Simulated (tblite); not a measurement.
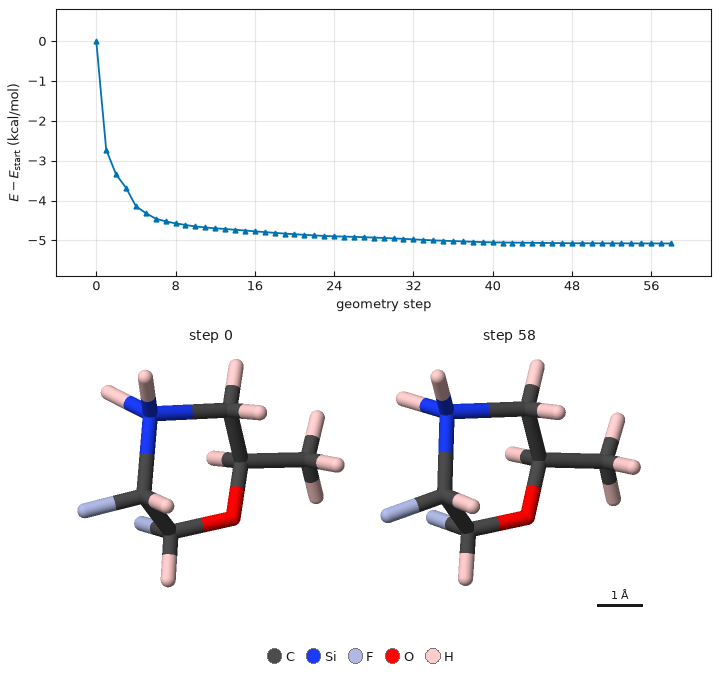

First and last geometry of a relaxation of C5H10F2OSi, with the history of the run. A stick model, seen at a tilt.

Theory: tblite, GFN2-xTB geometry optimisation, gas phase. 

> Read the history and describe the run.

It converged. After 58 geometry steps the energy has fallen by 5.08 kcal/mol. The atom that moves furthest after the best rigid fit is an F atom (0.24 Å). Largest moves by element: F 0.24 Å, H 0.18 Å, O 0.11 Å, C 0.07 Å, Si 0.07 Å. Among the contacts that change: C–O 1.439 → 1.372 Å, C–Si 1.876 → 1.919 Å, C–F 1.351 → 1.386 Å, H–Si 1.491 → 1.462 Å. Among the angles between lasting bonds that change: C–O–C 112.8° → 116.9°, C–Si–H 113.2° → 109.4°, Si–C–F 109.8° → 113.5°.

The GFN2-xTB geometry optimisation behind this (19 atoms in its input) took 0.46 s of wall time on one thread of Arm Neoverse V1, with a peak memory of 0.18 GiB. The host was shared with other jobs.
